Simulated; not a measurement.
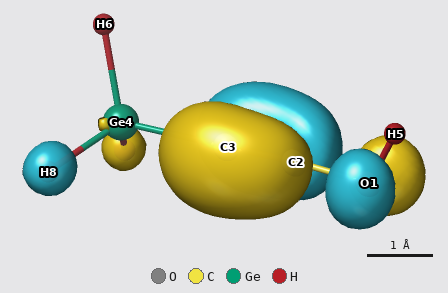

The picture shows: C2H4GeO (SMILES OC#[C][GeH3]). The HOMO at ±0.15 Å⁻³ᐟ² (yellow and cyan are the two phases), seen at a tilt.

Geometry: PBE0-D4/def2-TZVP.

Level of theory: RKS PBE0-D4/def2-TZVPP.

Input

```
crystal:
  periodic: [false, false, false]
  atoms:
    - {symbol: O, position_ang: [2.647305, 0.986365, 0.035575]}
    - {symbol: C, position_ang: [1.433284, 0.525603, 0.013771]}
    - {symbol: C, position_ang: [0.329128, 0.041784, -0.043053]}
    - {symbol: Ge, position_ang: [-1.398759, -0.710242, -0.126472]}
    - {symbol: H, position_ang: [2.679121, 1.827666, 0.506730]}
    - {symbol: H, position_ang: [-2.403695, 0.288255, 0.465607]}
    - {symbol: H, position_ang: [-1.761422, -1.001178, -1.589588]}
    - {symbol: H, position_ang: [-1.432762, -2.015353, 0.681628]}
basis:
  gaussian: {orbitals: def2-TZVPP}
hamiltonian: {xc: pbe0, dispersion: d4}
output: {orbitals: {seedname: orbitals}}
```

Command:

```sh
dft run in.yaml --threads 2 --pin off --events-out ev --progress --plain --max-ram 4352MiB
```

Question: Where does this orbital lie, and at what energy?

Answer: It lies mainly on C3 (about 40 %), C2 (about 30 %), O1 (about 15 %) and Ge4 (about 5 %); π-bonding across C3–C2. Its energy is −7.19 eV.

The PBE0-D4/def2-TZVPP single point behind this (8 atoms in its input) took 3.2 s of wall time on 2 threads of Arm Neoverse V2. The host was shared, and the program was a development build.
